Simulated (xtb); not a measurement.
# C2H6Be (SMILES [CH3][Be][CH3]): levels of theory compared

We compute a comparison of 3 runs (GFN2-xTB, GFN0-xTB, GFN1-xTB) of C2H6Be. 

The calculation is run with xtb 6.7.1.

1 further run of the same task is left out (set aside as unsound or not needed).

### 1 Starting point

C2H6Be: 9 atoms, total charge 0, spin state singlet. SMILES: `[CH3][Be][CH3]`. The shape comes from GFN2-xTB, which is rough for such elements, and wasn't checked as a minimum.

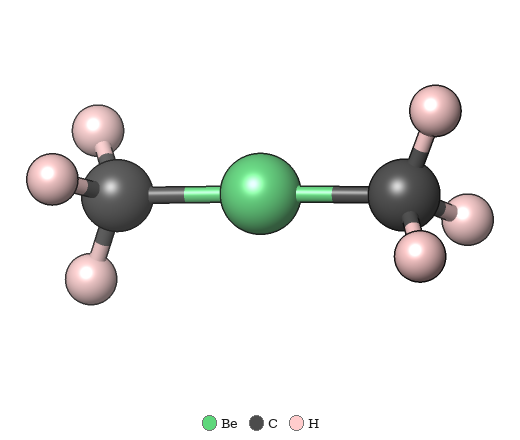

Viewed from a chosen angle; beryllium green, carbon dark grey, hydrogen pink.

### 2 Energy and gradient at GFN2-xTB (run 1)

Input file input.xyz:

```xyz
9
start
Be     0.00851     0.01874     0.00065
C     -0.00266    -0.01130     1.72521
H     -0.43093     0.87797     2.18765
H      0.98542    -0.10488     2.17725
H     -0.57386    -0.84010     2.14486
C      0.00486     0.01721    -1.72538
H     -0.99291     0.01499    -2.16559
H      0.50008    -0.84864    -2.16639
H      0.50149     0.87600    -2.17825
```

Command:

```console
$ xtb --json --grad -- input.xyz > run.log 2> xtb.err
```

Log:

```text
* xtb version 6.7.1
[...]
          :  # basis functions                  18          :
[...]
          :  # electrons                        16          :
[...]
          :  Hamiltonian                  GFN2-xTB          :
[...]
          :  net charge                          0          :
          :  unpaired electrons                  0          :
[...]
   *** convergence criteria satisfied after 24 iterations ***
[...]
         ::                     SUMMARY                     ::
         :::::::::::::::::::::::::::::::::::::::::::::::::::::
         :: total energy              -7.955347657483 Eh    ::
         :: gradient norm              0.000625447693 Eh/a0 ::
         :: HOMO-LUMO gap              5.304644564503 eV    ::
         ::.................................................::
         :: SCC energy                -8.075447997152 Eh    ::
         :: -> isotropic ES           -0.020146110612 Eh    ::
         :: -> anisotropic ES          0.003339376517 Eh    ::
         :: -> anisotropic XC          0.003636560009 Eh    ::
         :: -> dispersion             -0.002233024733 Eh    ::
         :: repulsion energy           0.120100339669 Eh    ::
         :: add. restraining           0.000000000000 Eh    ::
         :: total charge              -0.000000000000 e     ::
         :::::::::::::::::::::::::::::::::::::::::::::::::::::
[...]
         8        2.0000           -0.3668650              -9.9829 (HOMO)
         9                         -0.1719228              -4.6783 (LUMO)
[...]
     #   Z          covCN         q      C6AA      α(0)
     1   4          1.676     0.474    14.587     8.945
     2   6          3.612    -0.288    27.079     7.513
     3   1          0.925     0.017     2.775     2.605
     4   1          0.924     0.017     2.777     2.606
     5   1          0.924     0.017     2.776     2.606
     6   6          3.611    -0.288    27.075     7.513
     7   1          0.924     0.017     2.777     2.606
     8   1          0.924     0.017     2.777     2.606
     9   1          0.924     0.017     2.778     2.606
[...]
     #   Z sym  total        # sym  WBO       # sym  WBO       # sym  WBO
 ---------------------------------------------------------------------------
     1   4      2.128 --     2      0.970     6      0.970
     2   6      3.887 --     1      0.970     3      0.965     4      0.964
                             5      0.964
     3   1      1.000 --     2      0.965
     4   1      1.000 --     2      0.964
     5   1      1.000 --     2      0.964
     6   6      3.887 --     1      0.970     9      0.965     7      0.964
                             8      0.964
     7   1      1.000 --     6      0.964
     8   1      1.000 --     6      0.964
     9   1      1.000 --     6      0.965
 ---------------------------------------------------------------------------
[...]
molecular dipole:
                 x           y           z       tot (Debye)
 q only:        0.006       0.013       0.001
   full:        0.004       0.007       0.002       0.022
molecular quadrupole (traceless):
[...]
          | TOTAL ENERGY               -7.955347657483 Eh   |
          | GRADIENT NORM               0.000625447693 Eh/α |
          | HOMO-LUMO GAP               5.304644564503 eV   |
           -------------------------------------------------
[...]
```

Standard error:

```text
normal termination of xtb
```

Run time: 0.03 s. Hardware: 1 thread of Arm Neoverse N1, shared host.

### 3 Energy and gradient at GFN0-xTB (run 2)

Input file .CHRG:

```
0
```

Input file .UHF:

```
0
```

Input file mol.xyz:

```xyz
9
C2H6Be
Be     0.008510     0.018740     0.000650
C     -0.002660    -0.011300     1.725210
H     -0.430930     0.877970     2.187650
H      0.985420    -0.104880     2.177250
H     -0.573860    -0.840100     2.144860
C      0.004860     0.017210    -1.725380
H     -0.992910     0.014990    -2.165590
H      0.500080    -0.848640    -2.166390
H      0.501490     0.876000    -2.178250
```

Command:

```console
$ xtb --gfn 0 --grad -- mol.xyz > out.txt
```

Log, cut to the lines that bear on the results:

```text
* xtb version 6.7.1
[...]
          :  # basis functions                  24          :
[...]
          :  # electrons                        16          :
[...]
 Zeroth order Hamiltonian       ...        0 min,  0.000 sec ( 13.816%)
[...]
         ::                     SUMMARY                     ::
         :::::::::::::::::::::::::::::::::::::::::::::::::::::
         :: total energy              -8.345342686388 Eh    ::
         :: gradient norm              0.012930579077 Eh/a0 ::
         :: HOMO-LUMO gap              5.851261516692 eV    ::
         ::.................................................::
         :: H0 energy                 -8.456084478532 Eh    ::
         :: repulsion energy           0.126506425246 Eh    ::
         :: electrostat energy        -0.014503498817 Eh    ::
         :: -> Gsolv                   0.000000000000 Eh    ::
         ::    -> Gsasa                0.000000000000 Eh    ::
         ::    -> Gshift               0.000000000000 Eh    ::
         :: dispersion energy         -0.001261134285 Eh    ::
         :: short-range corr.          0.000000000000 Eh    ::
         :: add. restraining           0.000000000000 Eh    ::
         :: total charge               0.000000000000 e     ::
         :::::::::::::::::::::::::::::::::::::::::::::::::::::
[...]
         8        2.0000           -0.4352617             -11.8441 (HOMO)
         9                         -0.2202318              -5.9928 (LUMO)
[...]
          | TOTAL ENERGY               -8.345342686388 Eh   |
          | GRADIENT NORM               0.012930579077 Eh/α |
          | HOMO-LUMO GAP               5.851261516692 eV   |
           -------------------------------------------------
[...]
```

Standard error:

```text
normal termination of xtb
```

It took 0.026 s on 1 thread of Arm Neoverse N1, shared host.

### 4 Energy and gradient at GFN1-xTB (run 3)

Input file xcontrol:

```
$chrg 0
$spin 0
$end
```

Edit input.xyz of step 2 so:

```diff
@@ -1,3 +1,3 @@
 9
-start
+C2H6Be
 Be     0.00851     0.01874     0.00065
```

Command:

```console
$ xtb input.xyz --gfn 1 --json --grad --input xcontrol > run.log 2> xtb.err
```

Log:

```text
* xtb version 6.7.1
[...]
          :  # basis functions                  24          :
[...]
          :  # electrons                        16          :
[...]
          :  Hamiltonian                  GFN1-xTB          :
[...]
          :  net charge                          0          :
          :  unpaired electrons                  0          :
[...]
   *** convergence criteria satisfied after 8 iterations ***
[...]
         ::                     SUMMARY                     ::
         :::::::::::::::::::::::::::::::::::::::::::::::::::::
         :: total energy              -8.190802108892 Eh    ::
         :: gradient norm              0.004304396260 Eh/a0 ::
         :: HOMO-LUMO gap              5.815364141756 eV    ::
         ::.................................................::
         :: SCC energy                -8.310592319866 Eh    ::
         :: -> electrostatic           0.009198335602 Eh    ::
         :: repulsion energy           0.121526235852 Eh    ::
         :: dispersion energy         -0.001736024877 Eh    ::
         :: halogen bond corr.         0.000000000000 Eh    ::
         :: add. restraining           0.000000000000 Eh    ::
         :: total charge               0.000000000000 e     ::
         :::::::::::::::::::::::::::::::::::::::::::::::::::::
[...]
         8        2.0000           -0.4181125             -11.3774 (HOMO)
         9                         -0.2044018              -5.5621 (LUMO)
[...]
     #   Z sym  total        # sym  WBO       # sym  WBO       # sym  WBO
 ---------------------------------------------------------------------------
     1   4      2.160 --     2      0.994     6      0.993
     2   6      3.905 --     1      0.994     3      0.965     4      0.965
                             5      0.964
     3   1      1.002 --     2      0.965
     4   1      1.002 --     2      0.965
     5   1      1.002 --     2      0.964
     6   6      3.905 --     1      0.993     9      0.965     7      0.964
                             8      0.964
     7   1      1.002 --     6      0.964
     8   1      1.002 --     6      0.964
     9   1      1.002 --     6      0.965
 ---------------------------------------------------------------------------
[...]
          | TOTAL ENERGY               -8.190802108892 Eh   |
          | GRADIENT NORM               0.004304396260 Eh/α |
          | HOMO-LUMO GAP               5.815364141756 eV   |
           -------------------------------------------------
[...]
```

Standard error:

```text
normal termination of xtb
```

Wall time 0.026 s (1 thread of Arm Neoverse N1, shared host).

### 5 Overview of the runs

```
run     level  energy (Eh)  dipole moment (D)  HOMO energy (eV)  LUMO energy (eV)  wall time
  1  GFN2-xTB    -7.955348               0.02             -9.98             -4.68     0.03 s
  2  GFN0-xTB    -8.345343               0.04            -11.84             -5.99    0.026 s
  3  GFN1-xTB    -8.190802               0.01            -11.38             -5.56    0.026 s
```

### 6 Outcome

| quantity | value |
| --- | --- |
| run 3: total energy | -8.19080 Eh |
| run 3: dipole moment | 0.01 D |
| run 3: HOMO energy | -11.38 eV |
| run 3: LUMO energy | -5.56 eV |
| run 3: HOMO–LUMO gap | 5.82 eV |
| run 3: dispersion energy | -4.56 kJ/mol |
| run 3: largest force on an atom | 0.150 eV/Å |

What this shows: The HOMO–LUMO gap runs from 5.30 eV (GFN2-xTB) to 5.85 eV (GFN0-xTB). Force-field and semi-empirical energies have zeros of their own, so their totals don't compare. All runs together took 0.082 s, the longest 0.03 s.
